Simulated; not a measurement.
# Ag(110) / 3.5 Å vacuum / Au(110) under bias

Wanted: I(V), the biased transmission and the potential profile of Ag(110) / 3.5 Å vacuum / Au(110).

Method: plane-wave DFT, PBE, PAW files; density and current solved under bias between two reservoirs (Landauer), atoms on ideal sites; PAW set soft_1, in the first sound run; inputs show where later runs differ.

## 1. The structure

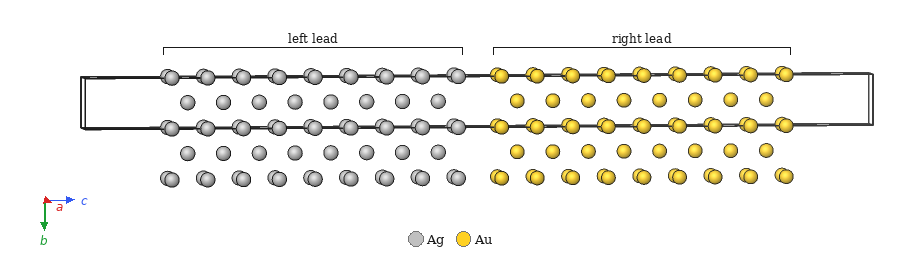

Start, viewed from the side, with the c axis across the page; silver light grey, gold yellow. 1×2×1 cells are drawn. Some periodic images of atoms are drawn too.

The cell holds 34 atoms: 17 Ag and 17 Au. Cell: a = 2.889 Å, b = 4.086 Å, c = 63.595 Å, α = 90.0°, β = 90.0°, γ = 90.0°. It derives from Ag and Au. Regions: left lead, 17 atoms (17 Ag); right lead, 17 atoms (17 Au). Vacuum lies along c.

## 2. The bias sweep

The density is solved on a 7×5 mesh with one point along the slab's normal, since vacuum closes the cell; the transmission takes a finer 14×10 mesh, because tunnelling weighs small parts of the zone. The current is taken at 300 K, and the energy step of 0.036 eV resolves that Fermi function; the density is filled with the wider smearing of 0.1 eV, which the coarser mesh needs. The outer part of each lead acts as a reservoir. Both signs of the bias are run because the two electrodes differ.

c

Input file input.yaml:

```yaml
crystal:
  lattice:
    - [2.8893797293, 0.0, 0.0]
    - [0.0, 4.0862, 0.0]
    - [0.0, 0.0, 63.5954220133]
  atoms:
    - { symbol: Ag, position: [0.0, 0.0, 0.1100708161] }
    - { symbol: Ag, position: [0.5, 0.5, 0.1327877007] }
    - { symbol: Ag, position: [0.0, 0.0, 0.1555045853] }
    - { symbol: Ag, position: [0.5, 0.5, 0.17822147] }
    - { symbol: Ag, position: [0.0, 0.0, 0.2009383546] }
    - { symbol: Ag, position: [0.5, 0.5, 0.2236552392] }
    - { symbol: Ag, position: [0.0, 0.0, 0.2463721238] }
    - { symbol: Ag, position: [0.5, 0.5, 0.2690890085] }
    - { symbol: Ag, position: [0.0, 0.0, 0.2918058931] }
    - { symbol: Ag, position: [0.5, 0.5, 0.3145227777] }
    - { symbol: Ag, position: [0.0, 0.0, 0.3372396623] }
    - { symbol: Ag, position: [0.5, 0.5, 0.359956547] }
    - { symbol: Ag, position: [0.0, 0.0, 0.3826734316] }
    - { symbol: Ag, position: [0.5, 0.5, 0.4053903162] }
    - { symbol: Ag, position: [0.0, 0.0, 0.4281072008] }
    - { symbol: Ag, position: [0.5, 0.5, 0.4508240855] }
    - { symbol: Ag, position: [0.0, 0.0, 0.4735409701] }
    - { symbol: Au, position: [0.0, 0.0, 0.5285763781] }
    - { symbol: Au, position: [0.5, 0.5, 0.5511609285] }
    - { symbol: Au, position: [0.0, 0.0, 0.5737454789] }
    - { symbol: Au, position: [0.5, 0.5, 0.5963300292] }
    - { symbol: Au, position: [0.0, 0.0, 0.6189145796] }
    - { symbol: Au, position: [0.5, 0.5, 0.6414991299] }
    - { symbol: Au, position: [0.0, 0.0, 0.6640836803] }
    - { symbol: Au, position: [0.5, 0.5, 0.6866682307] }
    - { symbol: Au, position: [0.0, 0.0, 0.709252781] }
    - { symbol: Au, position: [0.5, 0.5, 0.7318373314] }
    - { symbol: Au, position: [0.0, 0.0, 0.7544218818] }
    - { symbol: Au, position: [0.5, 0.5, 0.7770064321] }
    - { symbol: Au, position: [0.0, 0.0, 0.7995909825] }
    - { symbol: Au, position: [0.5, 0.5, 0.8221755328] }
    - { symbol: Au, position: [0.0, 0.0, 0.8447600832] }
    - { symbol: Au, position: [0.5, 0.5, 0.8673446336] }
    - { symbol: Au, position: [0.0, 0.0, 0.8899291839] }
kpoints:
  mp_grid: { grid: [7, 5, 1] }
hamiltonian:
  xc: pbe
  pseudopotentials: { kind: paw, paw: { folder: soft_1 } }
scf:
  occupations: { method: fermi_dirac, width: 0.1 }
  max_iter: 80
output:
  current_voltage:
    leads: [[7, 9], [24, 26]]
    bias: [0.8, -0.8, 1.6, -1.6]
    kmesh: [14, 10]
    de: 0.036
    electrode_ends: [16, 17]
  write_potential: true
  write_density: true
  volumetric_format: npy
  elf: true
```

Launch:

```bash
$ dft run input.yaml --threads 4 --pin off --max-ram 15360MiB --backend cpu --events-out ev --progress --plain --runs-dir out
```

Numbers of over 12 decimals in the logs are rounded to 6 here.

What it wrote:

```text
Engine: dft, x86_64-unknown-linux-gnu
Pseudopotentials: kind: paw
Pseudopotential: Ag, paw, valence charge 19, recommended cutoff 420 eV (normal), soft_1/Ag.paw
Pseudopotential: Au, paw, valence charge 19, recommended cutoff 420 eV (normal), soft_1/Au.paw
Functional definition: PBE
  parameter kappa = 0.804
  parameter beta = 0.066725
  exchange = pbe_x(kappa = kappa, mu = beta*pi^2/3)
  correlation = pbe_c(beta = beta)
Crystal: 34 atoms, lattice volume = 750.845 Å³
Basis set: ecut = 420 eV, 14657 PW (Γ)
Bands: 388, of which v1, the nominal top of the filled ones, is band 323 counted from 1 (322 counted from 0)
Symmetry: 4 space group operations
Space group: Pmm2 (ITA 25), of the structure as read, at distance tolerance 9.1e-5 Å
k-points: 12 of 35
Non-local potential: Ag, projectors of the file, l = 0: 3, l = 1: 2, l = 2: 2, l = 3: 1
Non-local potential: Au, projectors of the file, l = 0: 3, l = 1: 2, l = 2: 2, l = 3: 1
PAW form: soft (Blöchl's): semilocal exchange-correlation on the pseudo side does not see the compensation charge
PAW one-centre angular grid: Ag, 590 points (default); XC on 64 Gauss nodes
PAW one-centre angular grid: Au, 590 points (default); XC on 64 Gauss nodes
Initial density: superposition of atomic densities (neutral atoms: chi_scale 0, normalization atom)
Initial wavefunctions: pseudopotential atomic-orbital guess
Functional: x = pbe(κ = 0.804, μ = 0.219515), c = pbe(β = 0.066725)
SCF iter   1: F=—  HF=-352616.966638 eV  |F-HF|=—  |Δ(HF+E_count)|=         —  Δρ=6.02e-2  dr2=1.44e2  ethr=3.10e-3  ⟨swp⟩=5.7  Hψ=16038  notcnv=0  defer=194
preconditioner: auto → LDOS  [metal: Δε(μ)=0.009 eV  Ē_g=9.746 eV  σ=0.100 eV  W_gap=0.02  n_scr=200 (ndim 8)  ℏωp=26.2 eV  f_vac=0.211  D(μ)=9.75/eV (n_scr^D=30)  β→1.0]
SCF iter   2: F=—  HF=-352620.585903 eV  |F-HF|=—  |Δ(HF+E_count)|=    3.62e0  Δρ=7.63e-2  dr2=4.50e1  ethr=3.10e-3  ⟨swp⟩=3.0  Hψ=9427  notcnv=0  defer=539
SCF iter   3: F=—  HF=-352608.475464 eV  |F-HF|=—  |Δ(HF+E_count)|=    1.21e1  Δρ=6.51e-3  dr2=9.92e-1  ethr=3.10e-3  ⟨swp⟩=2.2  Hψ=8361  notcnv=0  defer=553
SCF iter   4: F=—  HF=-352608.445899 eV  |F-HF|=—  |Δ(HF+E_count)|=   2.96e-2  Δρ=3.60e-3  dr2=1.69e-1  ethr=1.54e-4  ⟨swp⟩=2.0  Hψ=7782  notcnv=0  defer=553
SCF iter   5: F=—  HF=-352608.426032 eV  |F-HF|=—  |Δ(HF+E_count)|=   1.99e-2  Δρ=7.04e-4  dr2=4.67e-3  ethr=2.61e-5  ⟨swp⟩=2.1  Hψ=6305  notcnv=0  defer=553
SCF iter   6: F=—  HF=-352608.428066 eV  |F-HF|=—  |Δ(HF+E_count)|=   2.03e-3  Δρ=1.59e-4  dr2=3.98e-4  ethr=7.23e-7  ⟨swp⟩=2.0  Hψ=6622  notcnv=0  defer=553
SCF iter   7: F=—  HF=-352608.427972 eV  |F-HF|=—  |Δ(HF+E_count)|=   9.42e-5  Δρ=4.60e-5  dr2=5.45e-5  ethr=6.16e-8  ⟨swp⟩=2.0  Hψ=7037  notcnv=0  defer=553
SCF iter   8: F=—  HF=-352608.428851 eV  |F-HF|=—  |Δ(HF+E_count)|=   8.79e-4  Δρ=2.07e-5  dr2=5.18e-6  ethr=8.44e-9  ⟨swp⟩=2.0  Hψ=6020  notcnv=0  defer=553
SCF iter   9: F=—  HF=-352608.428851 eV  |F-HF|=—  |Δ(HF+E_count)|=   7.73e-7  Δρ=7.56e-6  dr2=1.15e-6  ethr=8.02e-10  ⟨swp⟩=2.0  Hψ=6555  notcnv=0  defer=553
SCF iter  10: F=-352608.428851 eV  HF=-352608.428851 eV  |F-HF|=3.57e-8  |Δ(HF+E_count)|=   7.09e-8  Δρ=1.65e-6  dr2=5.58e-8  ethr=1.55e-11  ⟨swp⟩=13.2  Hψ=25622  notcnv=0
SCF 1 converged in 10 iterations: F = -352608.428851 eV  dr2 = 5.58e-8
  greatest PAW one-centre occupation: 1.001 electrons in one spin orbital (limit 2), on the Ag atom at site 7 (counted from 0), in its partial waves of l = 0
bias +0 V, iteration  1: dr2 1.13e-1 eV, mean Fermi level 13.5629 eV
bias +0 V, iteration  2: dr2 1.21e-2 eV, mean Fermi level 13.5567 eV
bias +0 V, iteration  3: dr2 4.65e-4 eV, mean Fermi level 13.5614 eV
bias +0 V, iteration  4: dr2 9.36e-5 eV, mean Fermi level 13.5622 eV
bias +0 V, iteration  5: dr2 7.13e-6 eV, mean Fermi level 13.5628 eV
bias +0 V, iteration  6: dr2 3.10e-7 eV, mean Fermi level 13.5631 eV
bias +0 V, iteration  7: dr2 2.12e-8 eV, mean Fermi level 13.5632 eV
bias +0.8 V, iteration  1: dr2 1.13e2 eV, mean Fermi level 13.5704 eV
bias +0.8 V, iteration  2: dr2 8.29e0 eV, mean Fermi level 13.5585 eV
bias +0.8 V, iteration  3: dr2 2.78e-1 eV, mean Fermi level 13.5621 eV
bias +0.8 V, iteration  4: dr2 3.29e-3 eV, mean Fermi level 13.5618 eV
bias +0.8 V, iteration  5: dr2 3.53e-4 eV, mean Fermi level 13.5619 eV
bias +0.8 V, iteration  6: dr2 7.66e-5 eV, mean Fermi level 13.5625 eV
bias +0.8 V, iteration  7: dr2 6.53e-6 eV, mean Fermi level 13.5623 eV
bias +0.8 V, iteration  8: dr2 1.08e-6 eV, mean Fermi level 13.5623 eV
bias +0.8 V, iteration  9: dr2 1.33e-7 eV, mean Fermi level 13.5623 eV
bias +0.8 V, iteration 10: dr2 9.25e-9 eV, mean Fermi level 13.5623 eV
bias -0.8 V, iteration  1: dr2 1.01e-1 eV, mean Fermi level 13.5562 eV
bias -0.8 V, iteration  2: dr2 1.93e-2 eV, mean Fermi level 13.5570 eV
bias -0.8 V, iteration  3: dr2 2.04e-4 eV, mean Fermi level 13.5573 eV
bias -0.8 V, iteration  4: dr2 4.45e-4 eV, mean Fermi level 13.5587 eV
bias -0.8 V, iteration  5: dr2 5.88e-6 eV, mean Fermi level 13.5578 eV
bias -0.8 V, iteration  6: dr2 1.25e-6 eV, mean Fermi level 13.5579 eV
bias -0.8 V, iteration  7: dr2 1.16e-7 eV, mean Fermi level 13.5579 eV
bias -0.8 V, iteration  8: dr2 1.65e-8 eV, mean Fermi level 13.5579 eV
bias +1.6 V, iteration  1: dr2 1.19e0 eV, mean Fermi level 13.5538 eV
bias +1.6 V, iteration  2: dr2 1.50e-1 eV, mean Fermi level 13.5493 eV
bias +1.6 V, iteration  3: dr2 6.92e-3 eV, mean Fermi level 13.5503 eV
bias +1.6 V, iteration  4: dr2 4.16e-3 eV, mean Fermi level 13.5539 eV
bias +1.6 V, iteration  5: dr2 8.58e-5 eV, mean Fermi level 13.5518 eV
bias +1.6 V, iteration  6: dr2 8.61e-6 eV, mean Fermi level 13.5517 eV
bias +1.6 V, iteration  7: dr2 8.88e-7 eV, mean Fermi level 13.5517 eV
bias +1.6 V, iteration  8: dr2 2.10e-7 eV, mean Fermi level 13.5517 eV
bias +1.6 V, iteration  9: dr2 1.15e-8 eV, mean Fermi level 13.5517 eV
bias -1.6 V, iteration  1: dr2 2.08e0 eV, mean Fermi level 13.5447 eV
bias -1.6 V, iteration  2: dr2 3.50e-1 eV, mean Fermi level 13.5406 eV
bias -1.6 V, iteration  3: dr2 1.80e-2 eV, mean Fermi level 13.5397 eV
bias -1.6 V, iteration  4: dr2 9.81e-3 eV, mean Fermi level 13.5454 eV
bias -1.6 V, iteration  5: dr2 3.48e-4 eV, mean Fermi level 13.5418 eV
bias -1.6 V, iteration  6: dr2 7.93e-5 eV, mean Fermi level 13.5415 eV
bias -1.6 V, iteration  7: dr2 2.03e-6 eV, mean Fermi level 13.5414 eV
bias -1.6 V, iteration  8: dr2 3.76e-7 eV, mean Fermi level 13.5414 eV
bias -1.6 V, iteration  9: dr2 1.61e-7 eV, mean Fermi level 13.5414 eV
bias -1.6 V, iteration 10: dr2 3.33e-9 eV, mean Fermi level 13.5414 eV
transmission: 132 of 1296 steps passed
transmission: 263 of 1296 steps passed
[...]
transmission: 1392 of 1392 steps passed
WARN: The output density's exchange-correlation potential varies sharply where the density is thin. Do not read a vacuum level from v_tot or v_xc, or from such a field of the output density. On a cell that repeats whose density bears no net charge and no dipole along the vacuum's axis use v_es (v_loc + v_h of the components); under efield.dipole_correction with no amplitude use v_es + v_field, which holds any externa [...]
SCF converged after 10 iterations
Free energy (F): -352608.428851 eV
Harris-Foulkes:  -352608.428851 eV  (|F-HF|=3.57e-8)
Internal energy: -352608.166343 eV  (E = F + TS)
E sigma→0 (E₀):  -352608.297597 eV
Entropy (-TS):   -0.262508 eV (-7.721 meV/atom)
Fermi energy:    13.549678 eV
--- Per-component energies (eV) ---
  E_band       = -10978.951092
  E_kinetic    = 17783.744000
  E_local      = -1208071.195916  (includes V_loc(G=0)·N_el)
  E_nonlocal   = 2207.274567
  E_hartree    = 600105.440797
  E_xc         = -6364.226199
  E_vxc        = -7867.513381  (∫ρ·V_xc dr)
  E_paw        = -232682.311061  (= ΣΔE_a)
  E_vpaw       = -15242.319950  (= ΣTr[D̂ρ^β])
  E_aug_tail   = 0.035239  (compensation charges beyond the density's cutoff)
  E_ewald      = 474413.072231
  E_smearing   = -0.262508  (= −TS)
  E_closure    = -0.000000  (closes the sum)
  Σ components = -352608.428851   (vs F -352608.428851, Δ=0.00e0)
--- Band table (eV; the first three rows and the last of 12) ---
  k-point 0: bands = [... 319 lower, 11.9519, 11.9636, 12.1613, 12.5845, 12.9198, 13.4350, 13.8078, 14.3752, ... 61 higher]
  k-point 1: bands = [... 319 lower, 11.8277, 11.8436, 12.1144, 12.5779, 12.6521, 12.9522, 13.2746, 13.2989, ... 61 higher]
  k-point 2: bands = [... 319 lower, 11.5374, 11.6754, 11.6763, 11.6986, 11.7794, 11.7824, 11.7960, 11.8755, ... 61 higher]
  k-point 11: bands = [... 319 lower, 14.4833, 14.7586, 14.9079, 15.0075, 15.1483, 15.4470, 15.5723, 15.6095, ... 61 higher]
--- Current–voltage curve ---
  leads      : [7, 9] from 7.00 to 30.12 and [24, 26] from 33.62 to 56.60 Å, reservoirs outside 21.71 and 41.97
  electrodes : end at 30.12 and 33.62 Å
  density    : 408 bands, filled at a thermal energy of 1.000e-1 eV; current at 300 K
  bias (V)   current (A)   every other point   every other energy   edges, levels   drop (V)   electrons moved   misfit (meV)   iterations
        +0      0.0000e0            0.0000e0             0.0000e0        0.0000e0     +0.000            0.00e0           92.2   7
      +0.8     2.8562e-5           2.8205e-5            2.8555e-5       1.0035e-9     +0.573           1.67e-2          107.4   10
      -0.8    -2.8470e-5          -2.8308e-5           -2.8478e-5      9.8993e-10     -0.573          -1.59e-2           90.1   8
      +1.6     5.3863e-5           5.2430e-5            5.3865e-5      6.8351e-10     +1.182           3.24e-2          123.8   9
      -1.6    -5.2656e-5          -5.1033e-5           -5.2656e-5       2.4127e-9     -1.184          -2.92e-2          114.6   10
  At 0 V the conductance is 3.7170e-5 S, 3.1482e14 S/m².
```

It took 30 min on 4 threads of Intel Xeon Platinum 8488C (Sapphire Rapids), shared host; peak memory 7.8 GiB; 1.7 h of CPU time.

The column dr2 measures how far the density is from self-consistency, as an energy; F and HF (Harris–Foulkes) agree once it is small.

Numbers from this step:

```yaml
free_energy: -352608.4289 eV
energy_at_zero_smearing: -352608.2976 eV
fermi_energy: 13.55 eV
conductance_at_0_v: 3.15e14 S/m²
conductance_at_0_v_per_cell: 0.4797 G₀
current_at_0p8_v: 2.86e-5 A
voltage_drop_at_0p8_v: 0.5734 V
current_at_minus_0p8_v: -2.85e-5 A
voltage_drop_at_minus_0p8_v: -0.5727 V
current_at_1p6_v: 5.39e-5 A
voltage_drop_at_1p6_v: 1.182 V
current_at_minus_1p6_v: -5.27e-5 A
voltage_drop_at_minus_1p6_v: -1.184 V
cell_area: 11.81 Å²
i_v_at_the_lowest_positive_bias_per_cell: 0.4608 G₀
```

Cell area 11.807 Å². Current through one cell, I against bias:

```csv
bias (V),"current through one cell, I (μA)"
-1.60,-52.7
-0.80,-28.5
0.00,0
0.80,28.6
1.60,53.9
```

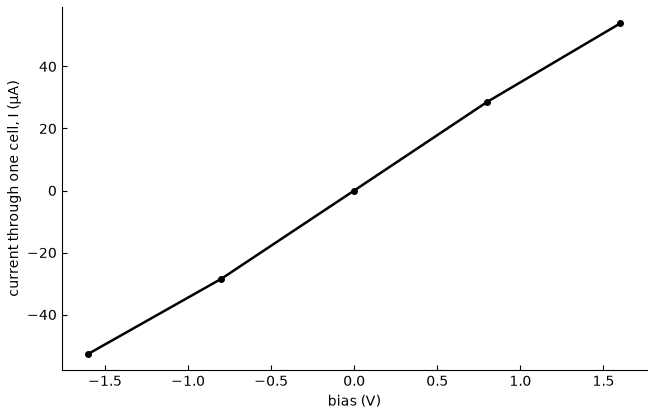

Current through one cell, I, plotted against bias.

Curves for up to five of the biases; the window between the two Fermi levels is ±V/2. Transmission per spin, zone mean against energy, zero at the mean Fermi level; read off at these points:

```csv
energy (eV),0 V,0.8 V,-0.8 V,1.6 V,-1.6 V
-1.00,-,-,-,0.334,0.300
-0.80,-,-,-,0.337,0.340
-0.60,-,0.399,0.375,0.382,0.359
-0.40,-,0.428,0.405,0.396,0.374
-0.20,0.457,0.443,0.442,0.417,0.401
-0.14,0.469,0.457,0.451,0.421,0.415
0.00,0.488,0.423,0.457,0.433,0.430
0.11,0.493,0.475,0.449,0.447,0.445
0.14,0.480,0.482,0.471,0.431,0.448
0.20,0.496,0.466,0.480,0.460,0.456
0.25,0.517,0.473,0.486,0.468,0.453
0.40,-,0.507,0.505,0.489,0.477
0.60,-,0.528,0.522,0.496,0.485
0.65,-,0.538,0.535,0.501,0.486
0.80,-,-,-,0.512,0.484
0.97,-,-,-,0.523,0.499
1.00,-,-,-,0.512,0.498
```

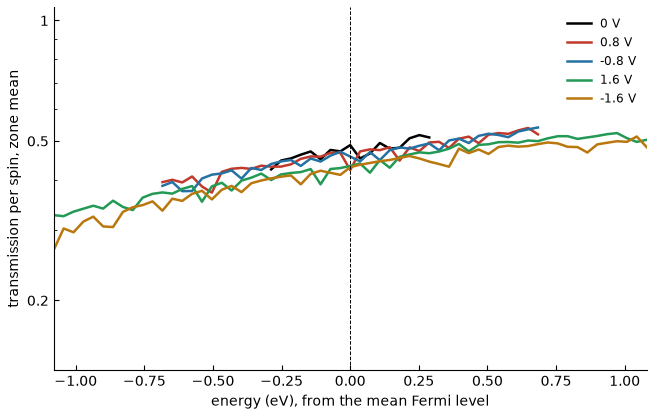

Transmission per spin, zone mean against energy.

Table of open channels of the leads at 0 V, zone mean by energy, zero at the Fermi level:

```csv
energy (eV),channels left,channels right
-0.288,1.34,1.36
-0.252,1.36,1.36
-0.216,1.36,1.39
-0.180,1.39,1.39
-0.144,1.45,1.42
-0.108,1.39,1.42
-0.072,1.42,1.42
-0.036,1.41,1.42
0.000,1.42,1.45
0.036,1.42,1.38
0.072,1.39,1.42
0.108,1.42,1.42
0.144,1.42,1.41
0.180,1.39,1.44
0.216,1.42,1.44
0.252,1.42,1.44
0.288,1.42,1.46
```

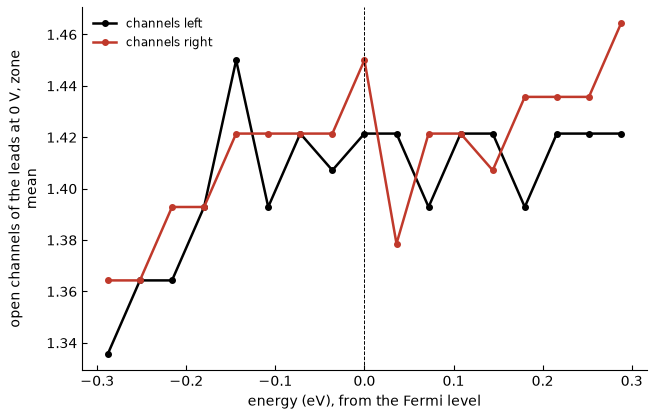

Open channels of the leads at 0 V, zone mean, plotted against energy.

Table of Hartree potential energy less that at 0 V, planar mean by z:

```csv
z (Å),0.8 V (eV),-0.8 V (eV),1.6 V (eV),-1.6 V (eV)
0,-0.00758,-0.00831,-0.0187,-0.0231
5,0.331,-0.338,0.659,-0.692
10,0.376,-0.379,0.748,-0.777
15,0.322,-0.327,0.651,-0.688
20,0.306,-0.311,0.614,-0.647
25,0.283,-0.278,0.581,-0.568
30,0.270,-0.215,0.569,-0.334
35,-0.242,0.256,-0.466,0.537
40,-0.277,0.277,-0.576,0.569
45,-0.299,0.299,-0.623,0.608
50,-0.354,0.337,-0.731,0.672
55,-0.387,0.378,-0.787,0.748
60,-0.255,0.236,-0.515,0.466
```

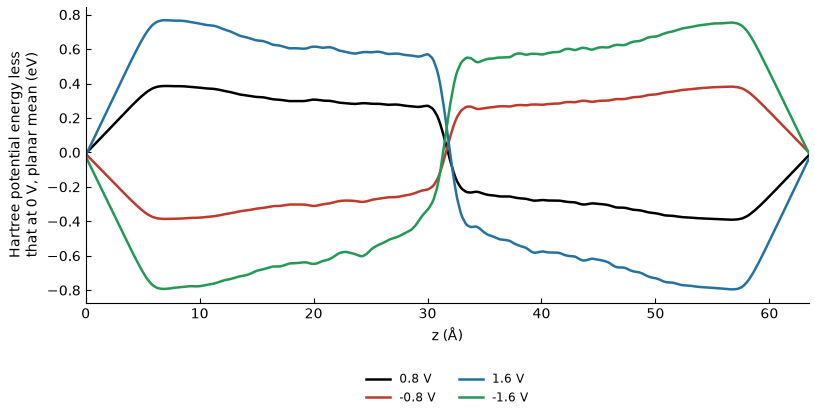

Hartree potential energy less that at 0 V, planar mean against z.

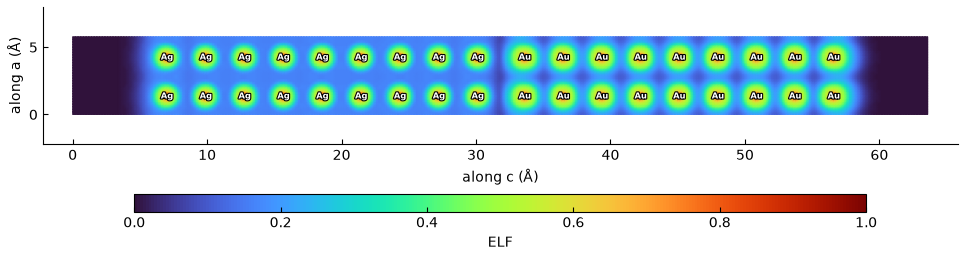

ELF in the ca plane at fractional y = 0.000, with atoms of Ag and Au within 0.2 Å of it. It is the smooth field of the valence electrons, not physical close to the nuclei. The map starts off the cell's origin, so that atoms lie inside it.

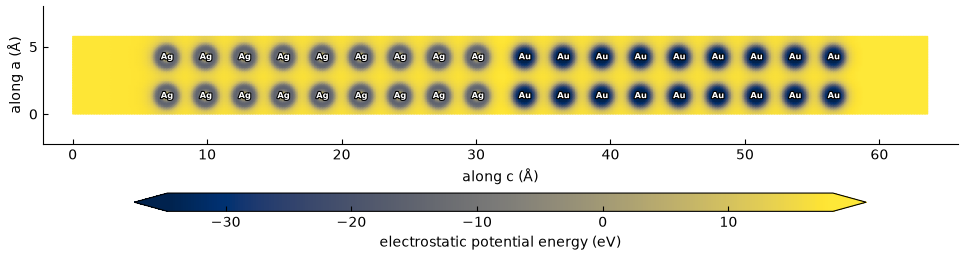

Electrostatic potential energy in the ca plane at fractional y = 0.000, with atoms of Ag and Au within 0.2 Å of it. With pseudopotentials it is smooth inside the atoms' cores, unlike the true potential. The map starts off the cell's origin, so that atoms lie inside it.

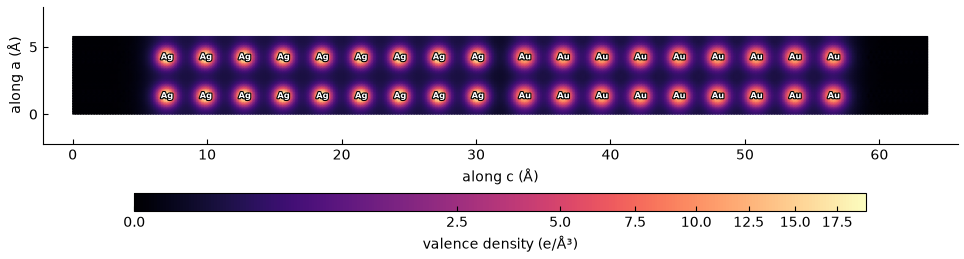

Valence density in the ca plane at fractional y = 0.000, with atoms of Ag and Au within 0.2 Å of it. It is the smooth field of the valence electrons, not physical close to the nuclei. The map starts off the cell's origin, so that atoms lie inside it. The colour scale is stretched toward low values.

The biased cycles converged, and the potential of a lead differs from one period to the next by at most 124 meV, more than the few hundredths of an eV wanted.

By hand: at 1.6 V the transmission averages 0.435 per spin between −V/2 and V/2, so I ≈ G0 T V = 7.748×10⁻⁵ S × 0.435 × 1.6 V = 5.4e-5 A, against 5.4e-5 A from the program's sum.

(Part 1 of 2 ends here.)

[Logs are printed without paths, hosts, clocks, repeated set-up lines and the standing remarks that a program may print on its own settings, such as how far it seeks lower states.]

[Hosts, paths, dates, database ids (printed as entryN), source tags and the programs' standing remarks are cut or masked in the printed files.]
